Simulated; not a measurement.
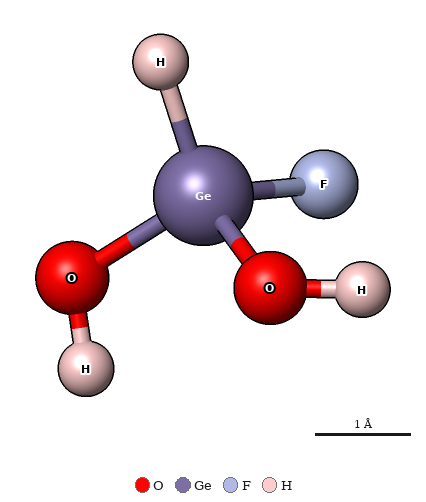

**Figure 1.** The input geometry (ball-and-stick view, seen at a tilt). Sticks mark near contacts. Bond lengths as drawn: F–Ge 1.75 Å, Ge–H 1.52 Å, Ge–O 1.76 to 1.77 Å and H–O 0.97 Å.

GeH$_{3}$O$_{2}$F: single-point calculation

System: GeH$_{3}$O$_{2}$F, SMILES [OH][GeH]([OH])[F].
Method: CCSD(T)/def2-SVP, RHF.

The geometry was optimised with B3LYP/def2-SVP.

## Input
```yaml
crystal:
  periodic: [false, false, false]
  atoms:
    - {symbol: O, position_ang: [-0.359772, 1.149288, -0.864024]}
    - {symbol: Ge, position_ang: [-0.108795, -0.025161, 0.434663]}
    - {symbol: O, position_ang: [1.528891, -0.652609, 0.313496]}
    - {symbol: F, position_ang: [-1.266114, -1.291941, 0.109100]}
    - {symbol: H, position_ang: [-1.221881, 1.050884, -1.292146]}
    - {symbol: H, position_ang: [-0.326683, 0.485226, 1.854642]}
    - {symbol: H, position_ang: [1.815654, -0.783787, -0.601331]}
basis:
  gaussian:
    orbitals: def2-SVP
correlation:
  method: ccsd_t
  frozen_orbitals: {F: 1, Ge: 9, H: 0, O: 1}
scf:
  omitted_lower_state_checks: [cluster_reference, increment]
```

Run on 1 thread of Arm Neoverse V2, 24 GiB of memory available, shared host.

Launched with:
```bash
dft run input.yaml --threads 1 --pin off --max-ram 3480MiB --events-out events.jsonl --progress --plain --runs-dir runs
```

## What the program printed
```
Functional definition: HF
  name "HF"
  exchange = exact_x
  correlation = 0
these checks for a lower state are left out or cut short: cluster_reference, increment
852 factors; integrals over basis functions are off by at most 1.3e-3 eV
mean field evaluation 1: about -63286.6041 eV, gradient 4.9e1 eV
mean field evaluation 2: about -63286.6419 eV, gradient 4.9e1 eV
mean field evaluation 4: about -63290.9718 eV, gradient 2.6e0 eV
mean field evaluation 8: about -63290.9986 eV, gradient 2.4e-1 eV
mean field -63290.99882694 eV, -2325.9013067102 hartree, gradient 1.1e-6 eV, S^2 0.000000; 0 other end points of the search recorded, 0 dependent functions left out
12 core orbitals not correlated: weight in the atoms' cores, before any rotation towards them, 1.000 or more for the frozen orbitals, at most 0.000 for the correlated occupied ones
reference -63290.99882694 eV, -2325.9013067102 hartree; 18, 18 occupied and 59, 59 virtual orbitals, 852 factors
second order -21.55453519 eV of doubles, -0.00000000 eV of singles
cycle   1  -21.11842148 eV  change    4.4e-1 eV  update   1.1e-1
cycle   2  -21.63452076 eV  change   -5.2e-1 eV  update   3.0e-2
cycle   3  -21.75639951 eV  change   -1.2e-1 eV  update   1.5e-2
cycle   4  -21.74521935 eV  change    1.1e-2 eV  update   3.1e-3
cycle   5  -21.74331877 eV  change    1.9e-3 eV  update   1.3e-3
cycle   6  -21.74393526 eV  change   -6.2e-4 eV  update   4.1e-4
cycle   7  -21.74374014 eV  change    2.0e-4 eV  update   1.3e-4
cycle   8  -21.74367015 eV  change    7.0e-5 eV  update   3.8e-5
cycle   9  -21.74366764 eV  change    2.5e-6 eV  update   1.1e-5
perturbative correction -0.46270771 eV, -0.0170041948 hartree
Total energy: -63313.20520229 eV, -2326.7173759522 hartree
Checks for a lower state left out: cluster_reference, increment
```

## Key numbers

| quantity | value |
| --- | --- |
| outcome | converged |
| total energy | −2326.717376 hartree |
| SCF energy | −2325.901307 hartree |
| MP2 energy | −2326.693421 hartree |
| CCSD energy | −2326.700372 hartree |
| correlation energy | −0.816069 hartree |
| (T) correction | −0.017004 hartree |
| basis functions | 89 |
| T1 diagnostic | 0.012 |
| SCF solution under orbital rotations | stable |
| wall time | 11 s |
| peak memory | 0.31 GiB |
